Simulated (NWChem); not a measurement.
**SnHSCl: single-point calculation**

The run: single-point calculation of SnHSCl, SMILES [SH][Sn][Cl]. Method and program: wB97X-D3/STO-3G, RKS, dispersion own D3(0) (NWChem 7.3.0).

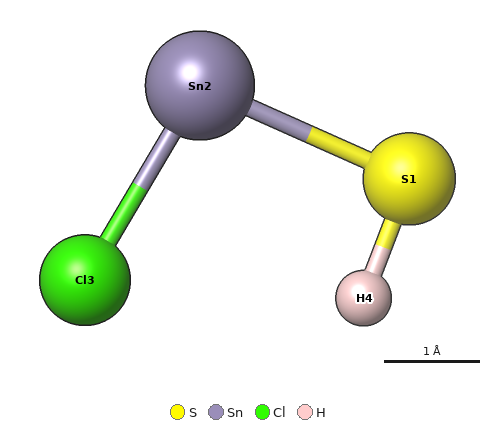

**Figure 1.** The structure as given in the input (ball-and-stick view, seen on its broad side; atoms are numbered from 1 in the order of the input). Sticks mark near contacts.

### Input file
```
start sp
title "ClHSSn"
memory stack 880 mb heap 220 mb global 1100 mb

geometry units angstroms noautosym nocenter noautoz
  S        0.171820       1.503550      -0.404620
  Sn      -1.409580      -0.336650      -0.336720
  Cl       0.074920      -1.935250       0.612880
  H        1.162820       0.768350       0.128480
end

basis spherical bse
  S library STO-3G
  Sn library STO-3G
  Cl library STO-3G
  H library STO-3G
end

dft
  xc wb97x-d3
  mult 1
  grid fine
  convergence energy 1e-08
  maxiter 100
  mulliken
  print low
end

task dft energy
```

Hardware: 1 thread of AMD EPYC (Zen 5), 16 GiB of memory available, shared host.

Command:
```bash
nwchem sp.nw > sp.out
```

### Output
```
Northwest Computational Chemistry Package (NWChem) 7.3.0
             --------------------------------------------------------

           Job information
           ---------------

    nwchem branch   = 7.3.0
    use scalapack   = T
    input           = sp.nw
    prefix          = sp.
    data base       = ./sp.db
    status          = startup
    nproc           =        1

           Memory information
           ------------------

    heap     =     28835834 doubles =      220.0 Mbytes
    stack    =    115343359 doubles =      880.0 Mbytes
    global   =    144179200 doubles =     1100.0 Mbytes (distinct from heap & stack)
    total    =    288358393 doubles =     2200.0 Mbytes
    verify   = yes
    hardfail = no

           Directory information
           ---------------------

  0 permanent = .
  0 scratch   = .

                                NWChem Input Module
                                -------------------

                                      ClHSSn
                                      ------

 Scaling coordinates for geometry "geometry" by  1.889725989
 (inverse scale =  0.529177249)

                             Geometry "geometry" -> ""
                             -------------------------

 Output coordinates in angstroms (scale by  1.889725989 to convert to a.u.)

  No.       Tag          Charge          X              Y              Z
 ---- ---------------- ---------- -------------- -------------- --------------
    1 S                   16.0000     0.17182000     1.50355000    -0.40462000
    2 Sn                  50.0000    -1.40958000    -0.33665000    -0.33672000
    3 Cl                  17.0000     0.07492000    -1.93525000     0.61288000
    4 H                    1.0000     1.16282000     0.76835000     0.12848000

      Atomic Mass
      -----------

      S                 31.972070
      Sn               117.901800
      Cl                34.968850
      H                  1.007825

 Effective nuclear repulsion energy (a.u.)     422.2459091567

            Nuclear Dipole moment (a.u.)
            ----------------------------
        X                 Y               Z
 ---------------- ---------------- ----------------
  -123.3866726573   -47.0666493072   -24.1175901347

            XYZ format geometry
            -------------------
     4
 geometry
 S                     0.17182000     1.50355000    -0.40462000
 Sn                   -1.40958000    -0.33665000    -0.33672000
 Cl                    0.07492000    -1.93525000     0.61288000
 H                     1.16282000     0.76835000     0.12848000

 ==============================================================================
                                internuclear distances
 ------------------------------------------------------------------------------
       center one      |      center two      | atomic units |  angstroms
 ------------------------------------------------------------------------------
    2 Sn               |   1 S                |     4.58693  |     2.42730
    3 Cl               |   2 Sn               |     4.49620  |     2.37929
    4 H                |   1 S                |     2.54011  |     1.34417
 ------------------------------------------------------------------------------
                         number of included internuclear distances:          3
 ==============================================================================

 ==============================================================================
                                 internuclear angles
 ------------------------------------------------------------------------------
        center 1       |       center 2       |       center 3       |  degrees
 ------------------------------------------------------------------------------
    2 Sn               |   1 S                |   4 H                |    93.13
    1 S                |   2 Sn               |   3 Cl               |    96.55
 ------------------------------------------------------------------------------
                            number of included internuclear angles:          2
 ==============================================================================

                      Basis "ao basis" -> "" (spherical)
                      -----
  [basis functions not shown]

 Summary of "ao basis" -> "" (spherical)
 ------------------------------------------------------------------------------
       Tag                 Description            Shells   Functions and Types
 ---------------- ------------------------------  ------  ---------------------
 S                           STO-3G                  5        9   3s2p
 Sn                          STO-3G                 11       27   5s4p2d
 Cl                          STO-3G                  5        9   3s2p
 H                           STO-3G                  1        1   1s

                                 NWChem DFT Module
                                 -----------------

                                      ClHSSn

  int_init: cando_txs set to always be  F
  Caching 1-el integrals
   Time after variat. SCF:      0.1

     ---------------------------------------------
      Total Density - Mulliken Population Analysis
     ---------------------------------------------

    Atom       Charge   Shell Charges
 -----------   ------   -------------------------------------------------------
    1 S   16    16.47   2.00  2.00  5.97  1.88  4.63
    2 Sn  50    48.93   2.00  2.00  6.00  2.00  5.99  2.00  5.97  1.85  1.12 10.00  9.99
    3 Cl  17    17.71   2.00  2.00  6.00  1.98  5.74
    4 H    1     0.88   0.88
   Time prior to 1st pass:      0.1

           Memory utilization after 1st SCF pass:
           Heap Space remaining (MW):        0.00                  80
          Stack Space remaining (MW):      115.34           115342956

   convergence    iter        energy       DeltaE   RMS-Dens  Diis-err    time
 ---------------- ----- ----------------- --------- --------- ---------  ------
 d= 0,ls=0.0,diis     1  -6815.1092641074 -7.24D+03  2.65D-02  2.42D-01     0.7
 d= 0,ls=0.0,diis     2  -6815.1598166627 -5.06D-02  9.86D-03  6.28D-02     1.2
 d= 0,ls=0.0,diis     3  -6815.1753623901 -1.55D-02  1.74D-03  2.06D-03     1.7
 d= 0,ls=0.0,diis     4  -6815.1759282548 -5.66D-04  2.82D-04  2.95D-05     2.2
 d= 0,ls=0.0,diis     5  -6815.1759401331 -1.19D-05  1.07D-04  2.10D-06     2.8
  Resetting Diis
 d= 0,ls=0.0,diis     6  -6815.1759414378 -1.30D-06  2.95D-05  1.00D-07     3.3
 d= 0,ls=0.0,diis     7  -6815.1759415282 -9.04D-08  6.33D-06  8.90D-09     3.9
 d= 0,ls=0.0,diis     8  -6815.1759415351 -6.88D-09  4.75D-06  1.90D-09     4.5

         Total DFT energy =    -6815.175941535055
      One electron energy =   -10269.485753604227
           Coulomb energy =     3248.306540094465
    Exchange-Corr. energy =     -216.242106656375
 Nuclear repulsion energy =      422.245909156654

    Dispersion correction =       -0.000530525572

 Numeric. integr. density =       84.000001556641

     Total iterative time =      4.3s

     ---------------------------------------------
      Total Density - Mulliken Population Analysis
     ---------------------------------------------

    Atom       Charge   Shell Charges
 -----------   ------   -------------------------------------------------------
    1 S   16    16.09   2.00  2.00  5.96  1.90  4.23
    2 Sn  50    49.47   2.00  2.00  6.00  2.00  5.99  2.00  5.97  1.83  1.70 10.00  9.98
    3 Cl  17    17.44   2.00  2.00  5.99  1.99  5.46
    4 H    1     1.01   1.01

     -------------------------------------------
      Total Density - Lowdin Population Analysis
     -------------------------------------------

    Atom       Charge   Shell Charges
 -----------   ------   -------------------------------------------------------
    1 S   16    16.02   2.00  2.00  5.93  1.82  4.27
    2 Sn  50    49.57   2.00  2.00  6.00  2.00  5.99  2.00  5.87  1.82  1.91 10.00  9.98
    3 Cl  17    17.37   2.00  2.00  5.98  1.95  5.44
    4 H    1     1.03   1.03

 Task  times  cpu:        4.4s     wall:        4.4s
 Total times  cpu:        4.5s     wall:        4.5s
```

### Key numbers

```json
{"quantity": "outcome", "value": "converged"}
{"quantity": "total energy", "value": "−6815.175942 hartree"}
{"quantity": "dispersion energy", "value": "−0.000531 hartree"}
{"quantity": "wall time", "value": "5.1 s"}
{"quantity": "peak memory", "value": "0.12 GiB"}
```
